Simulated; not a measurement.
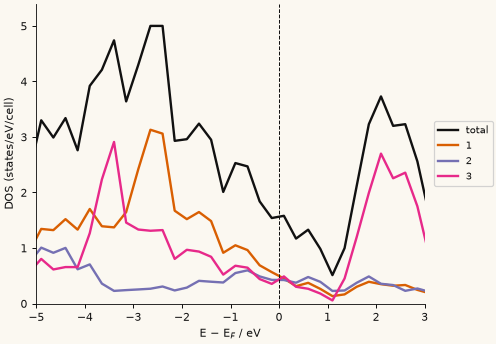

Density of states. Energies are counted from the Fermi level. The partial curves are projected on Löwdin-orthogonalised atomic shells.

Calculation on MnSbRh, space group P1 (No. 1), 3 atoms in the cell, a cell with substituted atoms.

Method: DFT with r2SCAN, PAW plane waves, spin-orbit coupling, 5×5×5 k mesh, Fermi-Dirac smearing of 0.03 eV.

Assign each number in the legend. The candidates: Mn 3d, Rh 4d, Sb 5p.

1 is Rh 4d; 2 is Sb 5p; 3 is Mn 3d.

What is the density of states at the Fermi level?

It is a metal. The density of states at the Fermi level is about 1.6 per eV and cell (mean within 0.25 eV), or 0.52 per atom.

The run is magnetic, with a net spin moment of 3.9 μB a cell, so time reversal doesn't pair the spinor levels. The structure was built from a prototype or by substitution, so it need not be a known phase. The atoms aren't at rest in this cell (largest force 4.0 eV/Å), so the relaxed material can differ. The cell is at 14 GPa in this functional.

Run time: the run behind this (3 atoms in its input) needed 3.7 min (wall time) on 2 threads (processor not recorded). The program was a development build.
